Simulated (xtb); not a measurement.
# C4H6F+ (SMILES C=C[C+](C)F) at GFN1-xTB

What is the energy change on altering one bond length of C4H6F+ at GFN1-xTB? 

The results are computed with xtb 6.7.1.

## 1. The molecule

C4H6F+: 11 atoms, total charge +1, spin state singlet. SMILES: `C=C[C+](C)F`. Geometry: relaxed at GFN2-xTB.

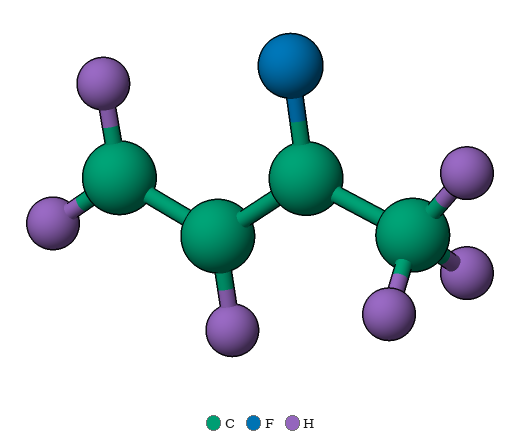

Viewed from a chosen angle; carbon teal, fluorine blue, hydrogen purple.

## 2. Energy and forces at GFN1-xTB

.CHRG reads:

```
1
```

.UHF reads:

```
0
```

geom.xyz reads:

```xyz
11
start
C     -1.23230     1.48317     0.65985
C     -0.80954     0.25762     0.26857
C      0.52379     0.00983    -0.13163
C      1.04032    -1.26752    -0.55899
F      1.35322     1.00428    -0.11832
H     -0.56932     2.33856     0.68495
H     -2.25535     1.65179     0.96214
H     -1.48871    -0.58499     0.24897
H      0.46989    -1.64413    -1.41797
H      0.86857    -2.03030     0.21128
H      2.09943    -1.21833    -0.80884
```

The run is started by

```sh
xtb --grad --gfn1 --json -- geom.xyz > out.txt
```

Log:

```text
* xtb version 6.7.1
   ID    Z sym.   atoms
    1    6 C      1-4
    2    9 F      5
    3    1 H      6-11

           -------------------------------------------------
          |                Calculation Setup                |
           -------------------------------------------------

          program call               : xtb --grad --gfn1 --json -- geom.xyz
          coordinate file            : geom.xyz
          omp threads                :                     1

########################################################################
[WARNING] Please study the warnings concerning your input carefully
-1- prog_main_parseArguments: The use of '--gfn1' is discouraged, please use '--gfn 1' next time
########################################################################

           -------------------------------------------------
          |                 G F N 1 - x T B                 |
           -------------------------------------------------

[... 2 lines left out ...]
        zeta-weighting                 0.000000
[... 33 lines left out ...]
          :  -> SCF convergence          0.1000000E-05 Eh   :
          :  -> wf. convergence          0.2000000E-04 e    :
[... 12 lines left out ...]
   *** convergence criteria satisfied after 11 iterations ***
[... 28 lines left out ...]
         :: total energy             -16.284710460689 Eh    ::
[... 43 lines left out ...]
 ---------------------------------------------------------------------------
     1   6      3.862 --     2      1.675     6      0.970     7      0.969
                             3      0.133
     2   6      3.982 --     1      1.675     3      1.277     8      0.958
     3   6      3.756 --     2      1.277     4      1.131     5      1.123
                             1      0.133
     4   6      3.975 --     3      1.131    11      0.967    10      0.898
                             9      0.896
     5   9      1.295 --     3      1.123
     6   1      0.990 --     1      0.970
     7   1      0.988 --     1      0.969
     8   1      0.987 --     2      0.958
     9   1      0.981 --     4      0.896
    10   1      0.981 --     4      0.898
    11   1      0.983 --     4      0.967
 ---------------------------------------------------------------------------

Topologies differ in total number of bonds
Writing topology from bond orders to xtbtopo.mol

 dipole moment from electron density (au)
     X       Y       Z
  -0.3861  -0.1140   0.0697  total (Debye):    1.038

           -------------------------------------------------
          | TOTAL ENERGY              -16.284710460689 Eh   |
          | GRADIENT NORM               0.018383099373 Eh/α |
          | HOMO-LUMO GAP               3.002500701764 eV   |
           -------------------------------------------------

------------------------------------------------------------------------
------------------------------------------------------------------------
 total:
 * wall-time:     0 d,  0 h,  0 min,  0.010 sec
 *  cpu-time:     0 d,  0 h,  0 min,  0.010 sec
 * ratio c/w:     1.000 speedup
 SCF:
 * wall-time:     0 d,  0 h,  0 min,  0.006 sec
 *  cpu-time:     0 d,  0 h,  0 min,  0.006 sec
 * ratio c/w:     1.000 speedup
```

Standard error:

```text
normal termination of xtb
```

Wall time 0.021 s (1 thread of Arm Neoverse V2, shared host).

## 3. The distorted shape at the same level

struc.xyz reads:

```xyz
11

C     -1.64553800     2.50508500     1.00175000
C     -1.22277800     1.27953500     0.61047000
C      0.11055200     1.03174500     0.21027000
C      1.04032000    -1.26752000    -0.55899000
F      0.93998200     2.02619500     0.22358000
H     -0.98255800     3.36047500     1.02685000
H     -2.66858800     2.67370500     1.30404000
H     -1.90194800     0.43692500     0.59087000
H      0.46989000    -1.64413000    -1.41797000
H      0.86857000    -2.03030000     0.21128000
H      2.09943000    -1.21833000    -0.80884000
```

The run is started by

```sh
xtb struc.xyz --grad --gfn 1 -c 1 > struc.out 2> xtb.err
```

Log, shortened:

```text
* xtb version 6.7.1
[...]
   *** convergence criteria satisfied after 13 iterations ***
[...]
          | TOTAL ENERGY              -16.117781783987 Eh   |
          | GRADIENT NORM               0.054202542397 Eh/α |
          | HOMO-LUMO GAP               1.715508453174 eV   |
           -------------------------------------------------
[...]
```

Standard error:

```text
normal termination of xtb
```

Run time: 0.021 s. Hardware: 1 thread of Arm Neoverse V2, shared host.

## 4. Outcome

At GFN1-xTB:

| quantity | value |
| --- | --- |
| first shape: total energy | -16.28471 Eh |
| first shape: HOMO energy | -19.29 eV |
| first shape: LUMO energy | -16.28 eV |
| first shape: HOMO–LUMO gap | 3.00 eV |
| first shape: dispersion energy | -8.04 kJ/mol |
| first shape: largest force on an atom | 0.569 eV/Å |
| distorted shape: total energy | -16.11778 Eh |
| distorted shape: HOMO energy | -17.75 eV |
| distorted shape: LUMO energy | -16.03 eV |
| distorted shape: HOMO–LUMO gap | 1.72 eV |
| distorted shape: dispersion energy | -7.40 kJ/mol |
| distorted shape: largest force on an atom | 1.546 eV/Å |
| energy change with the C3–C4 bond stretched from 1.443 to 2.597 Å | 4.542 eV |

In words: With the C3–C4 bond stretched from 1.443 to 2.597 Å the energy rises by 4.54 eV (105 kcal/mol). The first shape isn't relaxed at this level, so the change isn't measured from a minimum. The largest force (first shape) is 0.57 eV/Å: the shape isn't a stationary point for this species at this level. Mulliken charges (first shape) run from -0.12 on F5 to +0.40 on C3. Mulliken charges (distorted shape) run from -0.10 on F5 to +0.31 on C3.
